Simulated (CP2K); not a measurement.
# Near-edge X-ray absorption of benzaldehyde by TDDFT, part 2 of 3

Where do the core excitations of benzaldehyde lie (C K edge), and which settings decide that?

CP2K 2026.2; core excitations of benzaldehyde by linear-response TDDFT with core-valence separation.

So far. Step 2 (Geometry): The optimisation converged. Bond lengths (Å): O1–C2 1.227, C2–C3 1.480, C3–C4 1.404, C3–C8 1.406, C4–C5 1.396, C5–C6 1.399, C6–C7 1.402, C7–C8 1.392, C–H 1.090 to 1.119.

## (4) GW2X correction, C K edge

Level of this step: core excitations by linear-response TDDFT with core-valence separation, all-electron GAPW, PBEh(45%), GW2X correction of the core level (CP2K).

Changed: GW2X switched on. The orbitals of the earlier run with this functional and basis are copied in, so most of the SCF is skipped.

run.inp

```
&GLOBAL
  PROJECT mol
  RUN_TYPE ENERGY
  PRINT_LEVEL LOW
  PREFERRED_DIAG_LIBRARY SCALAPACK
&END GLOBAL
&FORCE_EVAL
  &DFT
    BASIS_SET_FILE_NAME EMSL_BASIS_SETS
    POTENTIAL_FILE_NAME POTENTIAL
    AUTO_BASIS RI_XAS MEDIUM
    CHARGE 0
    &MGRID
      CUTOFF 300
      REL_CUTOFF 50
      NGRIDS 5
    &END MGRID
    &QS
      METHOD GAPW
    &END QS
    &POISSON
      PERIODIC NONE
      PSOLVER WAVELET
    &END POISSON
    &SCF
      SCF_GUESS RESTART
      EPS_SCF 1.0E-07
      MAX_SCF 60
    &END SCF
    &XC
      &XC_FUNCTIONAL
        &HYB_GGA_XC_PBEH
          _BETA 0.45
        &END HYB_GGA_XC_PBEH
      &END XC_FUNCTIONAL
      &HF
        FRACTION 0.45
        &MEMORY
          MAX_MEMORY 6000
        &END MEMORY
      &END HF
    &END XC
    &XAS_TDP
      &DONOR_STATES
        DEFINE_EXCITED BY_INDEX
        ATOM_LIST 2 3 4 5 6
        STATE_TYPES 1s 1s 1s 1s 1s
        N_SEARCH 8
        LOCALIZE
      &END DONOR_STATES
      TAMM_DANCOFF T
      N_EXCITED 30
      GRID C 150 200
      &KERNEL
        RI_REGION 3
        &XC_FUNCTIONAL
          &HYB_GGA_XC_PBEH
            _BETA 0.45
          &END HYB_GGA_XC_PBEH
        &END XC_FUNCTIONAL
        &EXACT_EXCHANGE
          FRACTION 0.45
        &END EXACT_EXCHANGE
      &END KERNEL
      &GW2X
      &END GW2X
    &END XAS_TDP
    &LOCALIZE
    &END LOCALIZE
  &END DFT
  &SUBSYS
    &CELL
      ABC 14 14 14
      PERIODIC NONE
    &END CELL
    &TOPOLOGY
      &CENTER_COORDINATES
      &END CENTER_COORDINATES
    &END TOPOLOGY
    &COORD
      O     2.874005   -1.455282   -0.131033
      C     2.312614   -0.371203   -0.254564
      C     0.858758   -0.145451   -0.093613
      C     0.334853    1.147680   -0.252291
      C    -1.034973    1.372187   -0.101035
      C    -1.884339    0.304727    0.208487
      C    -1.365931   -0.988880    0.366024
      C    -0.000673   -1.214020    0.215740
      H     2.901109    0.546341   -0.507232
      H     1.006247    1.974121   -0.493758
      H    -1.442974    2.375427   -0.222868
      H    -2.954102    0.478691    0.326812
      H    -2.033924   -1.815790    0.606366
      H     0.429329   -2.208547    0.332965
    &END COORD
    &KIND O
      BASIS_SET aug-cc-pVDZ
      POTENTIAL ALL
    &END KIND
    &KIND C
      BASIS_SET aug-cc-pVDZ
      POTENTIAL ALL
    &END KIND
    &KIND H
      BASIS_SET aug-cc-pVDZ
      POTENTIAL ALL
    &END KIND
  &END SUBSYS
&END FORCE_EVAL
```

On the command line:

```bash
$ OMP_NUM_THREADS=4 cp2k.psmp -i run.inp -o run.out
```

Numbers of over 12 decimals in the logs are rounded to 6 here.

What it wrote:

```text
 [... SCF ...]
 Total energy:                                              -345.236218
 [...]
  # Start of calculations for donor state of type 1s for atom   4 of kind C
    The following localized MO(s) have been associated with the donor state(s)
    based on the overlap with the components of a minimal STO basis:
                                             Spin   MO index     overlap(sum)
                                                1          3          0.97063
    The next best overlap for spin 1 is 0.00000 for MO with index    1
    Mulliken population analysis retricted to the associated MO(s) yields:
                                                  Spin  MO index     charge
                                                     1         3      0.968
    - GW2X correction for donor MO with spin  1 and MO index    3:
                             iteration                convergence (eV)
                                     1                       11.023984
                                     2                        2.261508
                                     3                        0.035339
                                     4                        0.000008
      Final GW2X shift for this donor MO (eV):   5.784547
    Calculations done:
    First singlet XAS excitation energy (eV):                286.804824
    Ionization potentials for XPS (GW2X):                    292.554465
  # Start of calculations for donor state of type 1s for atom   5 of kind C
    The following localized MO(s) have been associated with the donor state(s)
    based on the overlap with the components of a minimal STO basis:
                                             Spin   MO index     overlap(sum)
                                                1          6          0.97632
    The next best overlap for spin 1 is 0.00000 for MO with index    1
    Mulliken population analysis retricted to the associated MO(s) yields:
                                                  Spin  MO index     charge
                                                     1         6      0.975
    - GW2X correction for donor MO with spin  1 and MO index    6:
                             iteration                convergence (eV)
[...]
Final GW2X shift for this donor MO (eV):   5.786935
    Calculations done:
    First singlet XAS excitation energy (eV):                287.212214
    Ionization potentials for XPS (GW2X):                    292.379935
  # Computing the RI 3-center Exchange integrals for batch    2(/   3) of 1 atoms of kind: C
  # Start of calculations for donor state of type 1s for atom   6 of kind C
    The following localized MO(s) have been associated with the donor state(s)
    based on the overlap with the components of a minimal STO basis:
                                             Spin   MO index     overlap(sum)
[...]
The next best overlap for spin 1 is 0.00000 for MO with index    1
    Mulliken population analysis retricted to the associated MO(s) yields:
                                                  Spin  MO index     charge
[...]
- GW2X correction for donor MO with spin  1 and MO index    4:
                             iteration                convergence (eV)
[...]
Final GW2X shift for this donor MO (eV):   5.731000
    Calculations done:
    First singlet XAS excitation energy (eV):                286.722999
    Ionization potentials for XPS (GW2X):                    292.451789
  # Computing the RI 3-center Exchange integrals for batch    3(/   3) of 2 atoms of kind: C
  # Start of calculations for donor state of type 1s for atom   2 of kind C
    The following localized MO(s) have been associated with the donor state(s)
    based on the overlap with the components of a minimal STO basis:
                                             Spin   MO index     overlap(sum)
[...]
The next best overlap for spin 1 is 0.00000 for MO with index    1
    Mulliken population analysis retricted to the associated MO(s) yields:
                                                  Spin  MO index     charge
[...]
- GW2X correction for donor MO with spin  1 and MO index    2:
                             iteration                convergence (eV)
[...]
Final GW2X shift for this donor MO (eV):   6.652494
    Calculations done:
    First singlet XAS excitation energy (eV):                288.138332
    Ionization potentials for XPS (GW2X):                    295.250711
  # Start of calculations for donor state of type 1s for atom   3 of kind C
    The following localized MO(s) have been associated with the donor state(s)
    based on the overlap with the components of a minimal STO basis:
                                             Spin   MO index     overlap(sum)
                                                1          5          0.97777
    The next best overlap for spin 1 is 0.00000 for MO with index    1
    Mulliken population analysis retricted to the associated MO(s) yields:
                                                  Spin  MO index     charge
                                                     1         5      0.976
    - GW2X correction for donor MO with spin  1 and MO index    5:
                             iteration                convergence (eV)
[...]
3                        0.031290
                                     4                        0.000006
      Final GW2X shift for this donor MO (eV):   5.508620
    Calculations done:
    First singlet XAS excitation energy (eV):                286.666730
    Ionization potentials for XPS (GW2X):                    292.159317
  !===========================================================================!
  !     End of TDDFPT driven X-rays absorption spectroscopy calculations      !
  !===========================================================================!
 ENERGY| Total FORCE_EVAL ( QS ) energy [hartree]           -343.452427
```

Run time: 33 s. Hardware: 4 threads of Arm Neoverse V2, shared host; peak memory 3.5 GiB.

The closing ENERGY line (-343.452 Ha) differs from the SCF total energy (-345.236 Ha); it is printed after the GW2X step and isn't used here.

Against PBEh(45%) in aug-cc-pVDZ, the leading lines move by +6.65 eV (C2, to 288.14), +5.51 eV (C3, to 286.67), +5.79 eV (C4, to 286.81), +5.78 eV (C5, to 287.21) and +5.73 eV (C6, to 286.72).

```
atom  GW2X shift (eV)  core ionisation energy (eV)  leading line (eV)  term value (eV)
  C2             6.65                       295.25             288.14             7.11
  C3             5.51                       292.16             286.67             5.49
  C4             5.78                       292.55             286.81             5.74
  C5             5.79                       292.38             287.21             5.17
  C6             5.73                       292.45             286.72             5.73
```

## (5) Another functional, C K edge

Changed: functional from PBEh(45%) to PBEh(60%).

run.inp

```
&GLOBAL
  PROJECT mol
  RUN_TYPE ENERGY
  PRINT_LEVEL LOW
  PREFERRED_DIAG_LIBRARY SCALAPACK
&END GLOBAL
&FORCE_EVAL
  &DFT
    BASIS_SET_FILE_NAME EMSL_BASIS_SETS
    POTENTIAL_FILE_NAME POTENTIAL
    AUTO_BASIS RI_XAS MEDIUM
    CHARGE 0
    &MGRID
      CUTOFF 300
      REL_CUTOFF 50
      NGRIDS 5
    &END MGRID
    &QS
      METHOD GAPW
    &END QS
    &POISSON
      PERIODIC NONE
      PSOLVER WAVELET
    &END POISSON
    &SCF
      SCF_GUESS ATOMIC
      EPS_SCF 1.0E-07
      MAX_SCF 60
    &END SCF
    &XC
      &XC_FUNCTIONAL
        &HYB_GGA_XC_PBEH
          _BETA 0.60
        &END HYB_GGA_XC_PBEH
      &END XC_FUNCTIONAL
      &HF
        FRACTION 0.6
        &MEMORY
          MAX_MEMORY 6000
        &END MEMORY
      &END HF
    &END XC
    &XAS_TDP
      &DONOR_STATES
        DEFINE_EXCITED BY_INDEX
        ATOM_LIST 2 3 4 5 6
        STATE_TYPES 1s 1s 1s 1s 1s
        N_SEARCH 8
        LOCALIZE
      &END DONOR_STATES
      TAMM_DANCOFF T
      N_EXCITED 30
      GRID C 150 200
      &KERNEL
        RI_REGION 3
        &XC_FUNCTIONAL
          &HYB_GGA_XC_PBEH
            _BETA 0.60
          &END HYB_GGA_XC_PBEH
        &END XC_FUNCTIONAL
        &EXACT_EXCHANGE
          FRACTION 0.6
        &END EXACT_EXCHANGE
      &END KERNEL
    &END XAS_TDP
    &LOCALIZE
    &END LOCALIZE
  &END DFT
  &SUBSYS
    &CELL
      ABC 14 14 14
      PERIODIC NONE
    &END CELL
    &TOPOLOGY
      &CENTER_COORDINATES
      &END CENTER_COORDINATES
    &END TOPOLOGY
    &COORD
      O     2.874005   -1.455282   -0.131033
      C     2.312614   -0.371203   -0.254564
      C     0.858758   -0.145451   -0.093613
      C     0.334853    1.147680   -0.252291
      C    -1.034973    1.372187   -0.101035
      C    -1.884339    0.304727    0.208487
      C    -1.365931   -0.988880    0.366024
      C    -0.000673   -1.214020    0.215740
      H     2.901109    0.546341   -0.507232
      H     1.006247    1.974121   -0.493758
      H    -1.442974    2.375427   -0.222868
      H    -2.954102    0.478691    0.326812
      H    -2.033924   -1.815790    0.606366
      H     0.429329   -2.208547    0.332965
    &END COORD
    &KIND O
      BASIS_SET aug-cc-pVDZ
      POTENTIAL ALL
    &END KIND
    &KIND C
      BASIS_SET aug-cc-pVDZ
      POTENTIAL ALL
    &END KIND
    &KIND H
      BASIS_SET aug-cc-pVDZ
      POTENTIAL ALL
    &END KIND
  &END SUBSYS
&END FORCE_EVAL
```

What it wrote:

```text
 [... SCF ...]
 Total energy:                                              -345.258008
 [...]
  # Start of calculations for donor state of type 1s for atom   4 of kind C
    The following localized MO(s) have been associated with the donor state(s)
    based on the overlap with the components of a minimal STO basis:
                                             Spin   MO index     overlap(sum)
                                                1          3          0.97532
[...]
Mulliken population analysis retricted to the associated MO(s) yields:
                                                  Spin  MO index     charge
                                                     1         5      0.980
    Calculations done:
    First singlet XAS excitation energy (eV):                285.460298
  !===========================================================================!
  !     End of TDDFPT driven X-rays absorption spectroscopy calculations      !
  !===========================================================================!
 ENERGY| Total FORCE_EVAL ( QS ) energy [hartree]           -345.258008
```

It took 79 s on 4 threads; peak memory 3.4 GiB.

Against PBEh(45%) in aug-cc-pVDZ, the leading lines move by +3.74 eV (C2, to 285.23), +4.30 eV (C3, to 285.46), +4.08 eV (C4, to 285.10), +4.07 eV (C5, to 285.50) and +4.07 eV (C6, to 285.06); the strength of C2's goes from 0.0616 to 0.0722. The next line of C2 over the strength cut lies 6.09 eV higher, against 5.14.

## (6) Another basis, C K edge

Changed: basis from aug-cc-pVDZ to 6-31G*.

run.inp

```
&GLOBAL
  PROJECT mol
  RUN_TYPE ENERGY
  PRINT_LEVEL LOW
  PREFERRED_DIAG_LIBRARY SCALAPACK
&END GLOBAL
&FORCE_EVAL
  &DFT
    BASIS_SET_FILE_NAME EMSL_BASIS_SETS
    POTENTIAL_FILE_NAME POTENTIAL
    AUTO_BASIS RI_XAS MEDIUM
    CHARGE 0
    &MGRID
      CUTOFF 300
      REL_CUTOFF 50
      NGRIDS 5
    &END MGRID
    &QS
      METHOD GAPW
    &END QS
    &POISSON
      PERIODIC NONE
      PSOLVER WAVELET
    &END POISSON
    &SCF
      SCF_GUESS ATOMIC
      EPS_SCF 1.0E-07
      MAX_SCF 60
    &END SCF
    &XC
      &XC_FUNCTIONAL
        &HYB_GGA_XC_PBEH
          _BETA 0.45
        &END HYB_GGA_XC_PBEH
      &END XC_FUNCTIONAL
      &HF
        FRACTION 0.45
        &MEMORY
          MAX_MEMORY 6000
        &END MEMORY
      &END HF
    &END XC
    &XAS_TDP
      &DONOR_STATES
        DEFINE_EXCITED BY_INDEX
        ATOM_LIST 2 3 4 5 6
        STATE_TYPES 1s 1s 1s 1s 1s
        N_SEARCH 8
        LOCALIZE
      &END DONOR_STATES
      TAMM_DANCOFF T
      N_EXCITED 30
      GRID C 150 200
      &KERNEL
        RI_REGION 3
        &XC_FUNCTIONAL
          &HYB_GGA_XC_PBEH
            _BETA 0.45
          &END HYB_GGA_XC_PBEH
        &END XC_FUNCTIONAL
        &EXACT_EXCHANGE
          FRACTION 0.45
        &END EXACT_EXCHANGE
      &END KERNEL
    &END XAS_TDP
    &LOCALIZE
    &END LOCALIZE
  &END DFT
  &SUBSYS
    &CELL
      ABC 14 14 14
      PERIODIC NONE
    &END CELL
    &TOPOLOGY
      &CENTER_COORDINATES
      &END CENTER_COORDINATES
    &END TOPOLOGY
    &COORD
      O     2.874005   -1.455282   -0.131033
      C     2.312614   -0.371203   -0.254564
      C     0.858758   -0.145451   -0.093613
      C     0.334853    1.147680   -0.252291
      C    -1.034973    1.372187   -0.101035
      C    -1.884339    0.304727    0.208487
      C    -1.365931   -0.988880    0.366024
      C    -0.000673   -1.214020    0.215740
      H     2.901109    0.546341   -0.507232
      H     1.006247    1.974121   -0.493758
      H    -1.442974    2.375427   -0.222868
      H    -2.954102    0.478691    0.326812
      H    -2.033924   -1.815790    0.606366
      H     0.429329   -2.208547    0.332965
    &END COORD
    &KIND O
      BASIS_SET 6-31G*
      POTENTIAL ALL
    &END KIND
    &KIND C
      BASIS_SET 6-31G*
      POTENTIAL ALL
    &END KIND
    &KIND H
      BASIS_SET 6-31G*
      POTENTIAL ALL
    &END KIND
  &END SUBSYS
&END FORCE_EVAL
```

What it wrote:

```text
 [... SCF ...]
 Total energy:                                              -345.187932
 [...]
  # Start of calculations for donor state of type 1s for atom   4 of kind C
    The following localized MO(s) have been associated with the donor state(s)
    based on the overlap with the components of a minimal STO basis:
                                             Spin   MO index     overlap(sum)
                                                1          3          0.99720
[...]
Mulliken population analysis retricted to the associated MO(s) yields:
                                                  Spin  MO index     charge
                                                     1         5      0.998
    Calculations done:
    First singlet XAS excitation energy (eV):                281.179810
  !===========================================================================!
  !     End of TDDFPT driven X-rays absorption spectroscopy calculations      !
  !===========================================================================!
 ENERGY| Total FORCE_EVAL ( QS ) energy [hartree]           -345.187932
```

The job ended after 35 s (4 threads; peak memory 1.8 GiB; 78 s of CPU time).

Against PBEh(45%) in aug-cc-pVDZ, the leading lines move by +0.02 eV (C2, to 281.51), +0.02 eV (C3, to 281.18), +0.08 eV (C4, to 281.10), +0.06 eV (C5, to 281.49) and +0.05 eV (C6, to 281.04).

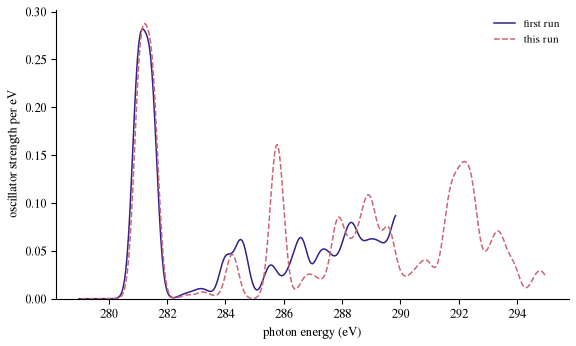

This run beside the first.

(Continued in part 3 of 3.)

[Banner, clock and machine lines of the logs are left out without a mark of their own.]

[Logs are printed without paths, hosts, clocks, repeated set-up lines and the standing remarks that a program may print on its own settings, such as how far it seeks lower states.]

[Hosts, paths, dates, database ids (printed as entryN), source tags and the programs' standing remarks are cut or masked in the printed files.]
